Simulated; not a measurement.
## Electronic structure of C4H12Al2F2 (SMILES C[CH2][AlH-]1[F+][AlH-]([CH2]C)[F+]1) in real space

The calculation's input:

```
crystal:
  periodic: [false, false, false]
  atoms:
    - {symbol: C, position_ang: [2.401222, -0.102167, 0.444050]}
    - {symbol: C, position_ang: [2.510181, -1.036067, -0.762913]}
    - {symbol: Al, position_ang: [0.839349, -1.424484, -1.679478]}
    - {symbol: F, position_ang: [-0.491316, -1.757372, -0.463276]}
    - {symbol: Al, position_ang: [-1.491161, -0.233653, -0.669630]}
    - {symbol: C, position_ang: [-1.357698, 0.925299, 0.891575]}
    - {symbol: C, position_ang: [-2.688476, 1.518237, 1.360703]}
    - {symbol: F, position_ang: [-0.150987, 0.105813, -1.874805]}
    - {symbol: H, position_ang: [1.741846, -0.511702, 1.214318]}
    - {symbol: H, position_ang: [1.996165, 0.874417, 0.164751]}
    - {symbol: H, position_ang: [3.372076, 0.076639, 0.915451]}
    - {symbol: H, position_ang: [2.960958, -1.990160, -0.460045]}
    - {symbol: H, position_ang: [3.211891, -0.620043, -1.497580]}
    - {symbol: H, position_ang: [0.623168, -2.342326, -2.943497]}
    - {symbol: H, position_ang: [-2.805278, -0.595446, -1.464549]}
    - {symbol: H, position_ang: [-0.891874, 0.358496, 1.707284]}
    - {symbol: H, position_ang: [-0.647074, 1.730642, 0.667699]}
    - {symbol: H, position_ang: [-3.407143, 0.739450, 1.630774]}
    - {symbol: H, position_ang: [-3.160164, 2.123726, 0.581720]}
    - {symbol: H, position_ang: [-2.565685, 2.160730, 2.237450]}
basis:
  gaussian: {orbitals: def2-TZVPP}
hamiltonian: {xc: pbe0, dispersion: d4}
output: {orbitals: {seedname: orbitals}}
```

Run with:

```sh
dft run in.yaml --threads 2 --pin off --events-out ev --progress --plain --max-ram 22528MiB --backend cuda --devices 0, --max-vram 18GiB
```

Geometry: PBE0-D4/def2-TZVP.

The calculation used an electronic-structure code, RKS PBE0-D4/def2-TZVPP.

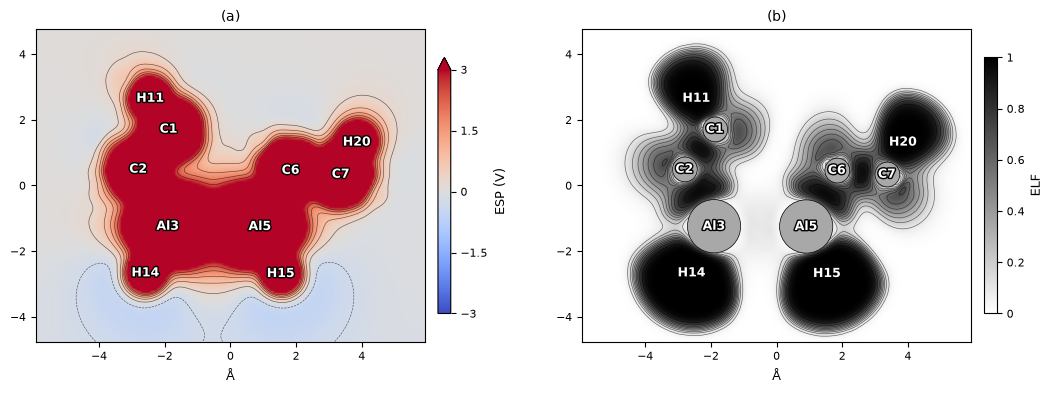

Figure 1. (a) electrostatic potential; (b) electron localisation function on the plane of atoms Al5, C6 and C7. Grey discs cover the atomic cores in the ELF map.

Q: Read the bonding off the picture.

A:
- The section cuts through C, Al and H sites.
- C–C (1.53 Å): the ELF peaks at about 0.95 between the atoms: a covalent bond.
- C–Al (1.94 Å): the ELF peaks at about 0.95 between the atoms (a shared but strongly polarised pair).
- C–H (1.09 Å): the ELF climbs to about 1 towards the hydrogen, as it does in any bond to H; an ordinary covalent bond to hydrogen.
- Al–H (1.58 Å): the ELF climbs to about 1 towards the hydrogen.
- In this plane, outside the dense part of the molecule, the potential is most negative (−0.6 V) near H15.

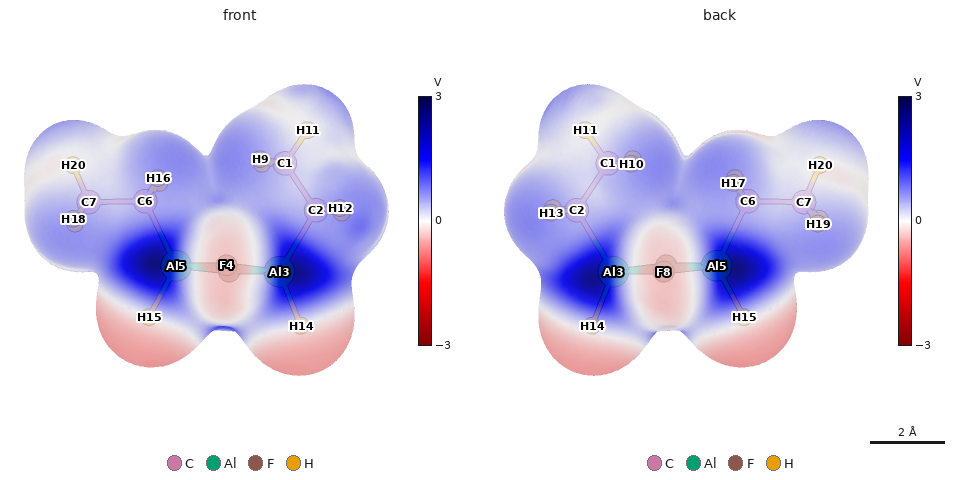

Figure 2. The molecular electrostatic potential painted on the density surface at 0.002 e/bohr³, seen from the front and from behind; red is negative and blue positive.

Q: Where is the surface potential most negative and most positive?

A: The most negative region (about −0.5 V) lies over H14 and H15, the most positive (about +2.4 V) over Al3 and Al5.

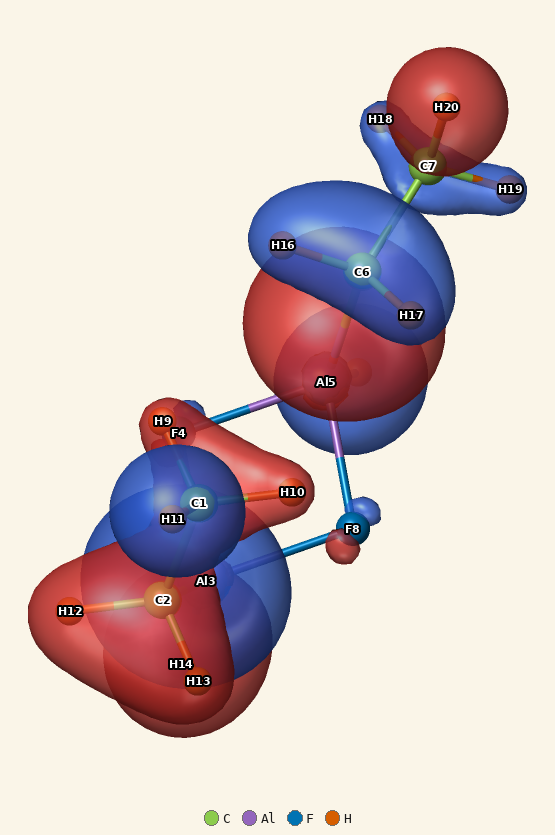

Figure 3. The HOMO−1 at ±0.08 Å⁻³ᐟ² (blue and red are the two phases), seen at an oblique angle.

Q: Where does this orbital lie, and at what energy?

A: It lies mainly on C2 (about 20 %), C6 (about 15 %), Al3 (about 10 %), Al5 (about 10 %) and H14 (about 5 %). Its energy is −7.70 eV.

Run time: the PBE0-D4/def2-TZVPP single point behind this (20 atoms in its input) took 3.4 s (wall time) on one NVIDIA H100 GPU, with 2 threads of AMD EPYC 7R13. The host and GPU were shared, so the time is rough. The program was a development build.
